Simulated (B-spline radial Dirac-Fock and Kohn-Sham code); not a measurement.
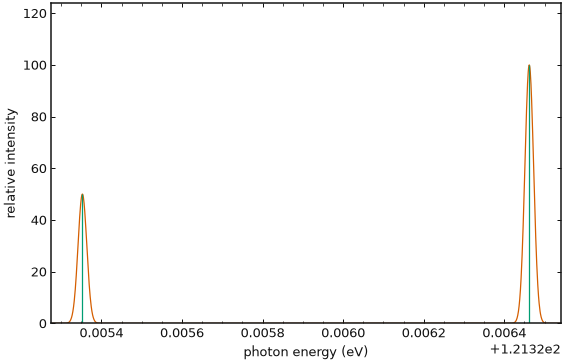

X-ray emission lines that fill a K (1s) hole, broadened by a Gaussian of 2.6 × 10⁻⁵ eV full width. Multiplet splitting by the open shell is left out. Species: Be⁺, configuration [He] 2p1, which is not the ground configuration. Method: independent-particle rates on relativistic LDA orbitals of the hole state (multipoles to L = 3), energies from Dirac–Fock ΔSCF (computed with a radial B-spline solver). No Auger channel is open.

> How far apart are K-L3 (Kα1) and K-L2 (Kα2), and what is their intensity ratio?

0.00111 eV apart, with K-L2 at 0.50 of the intensity of K-L3.

> What are the natural width, lifetime and fluorescence yield of the K hole?

Width 1.70 × 10⁻⁵ eV, lifetime 38700 fs, fluorescence yield 1.00.

> Which line is the strongest, where is it and what share of the photons does it carry?

K-L3 (Kα1) at 121.3 eV, 66.7 % of the radiative decays.
